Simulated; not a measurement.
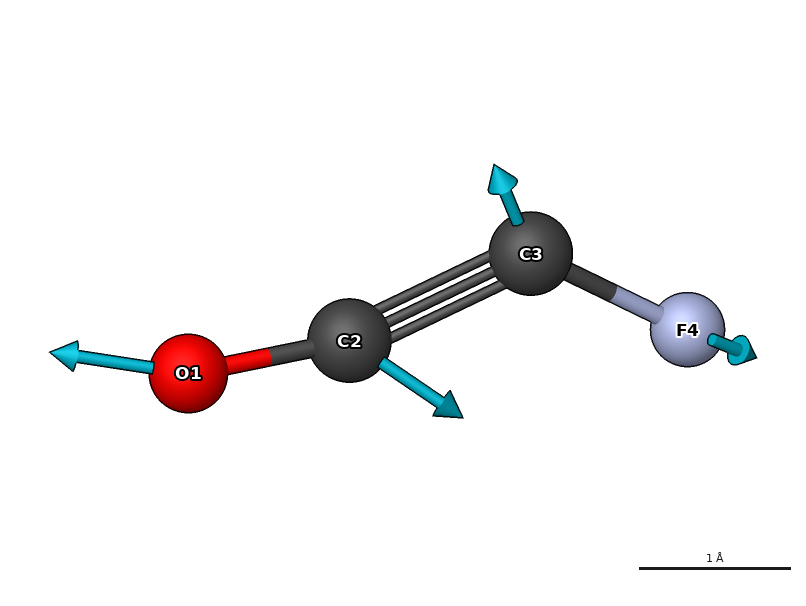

Arrows show the forces on the atoms, 1 Å of arrow for 1 eV/Å; forces under a tenth of the largest aren't drawn. State: neutral, doublet. Level of theory: r2SCAN-D4/def2-TZVPP.

Question: Along which bond is the force strongest?

Answer: O1–C2, now 1.160 Å: the forces push its atoms apart, so a first step downhill lengthens it.

List the force components in the frame of the picture (x right, y up, z towards the viewer), in eV/Å.

| atom | Fx | Fy | Fz |
| --- | --- | --- | --- |
| O1 | −0.70 | 0.11 | 0.11 |
| C2 | 0.55 | −0.38 | −0.07 |
| C3 | −0.16 | 0.40 | 0.24 |
| F4 | 0.31 | −0.13 | −0.28 |

Timing: the run behind this (4 atoms in its input) needed 4.7 s (wall time) on 2 threads (processor not recorded). The program was a development build.
